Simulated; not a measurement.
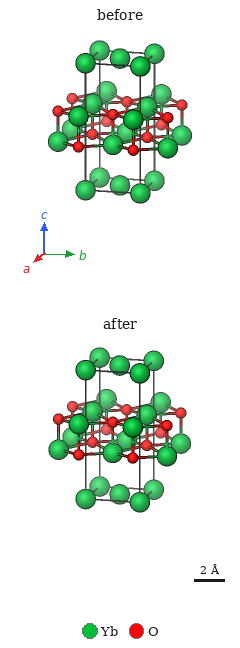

The structure of solid Yb$_{2}$O (a generated structure, set up in P4/nmm) before (top) and after (bottom) a relaxation, at one scale.

A ball-and-stick model of the cell of the calculation, seen slightly off an axis.

Computed with an electronic-structure code, DFT PBE, scalar-relativistic, plane waves, PAW. Settings: plane-wave cutoff 420 eV; k-point mesh 10 × 10 × 4; occupations gaussian; smearing width 0.1 eV; no spin polarisation; cell and atoms relaxed; force threshold 0.01 eV/Å; at most 80 steps.

> Summarise the run.

The energy falls by 1.5 meV per atom in 4 accepted moves (7 points after the start). The largest force component goes from 0.047 to 0.00016 eV/Å. Pressure: −0.31 GPa at the start and 0.00 GPa at the end. The line search rejected the trial step at point 1 of the run. At 2 points the geometry stayed and the basis and grid were re-selected for the new cell (energy shift of 0.2 meV per atom at most each time). The largest moves relative to the cell, 0.013 Å, are those of O atoms. Largest moves by element: O 0.013 Å, Yb 0.009 Å. The volume changes by −0.9 %, with a = b 3.893 → 3.846 Å (−1.2 %), c 8.977 → 9.112 Å (+1.5 %). Near-neighbour distances that change, for instance: Yb–Yb 2.753 → 2.719 Å, O–Yb 2.759 → 2.727 Å, O–Yb 2.153 → 2.163 Å. The space group stays P4/nmm (No. 129). The run took 6.7 min on 1 thread of Arm Neoverse V2, with other jobs on the host, peak memory 0.66 GiB.

Limits of the set-up: layers or molecules are held without a dispersion correction, so their spacing is unreliable; 4f states are treated without a Hubbard U.
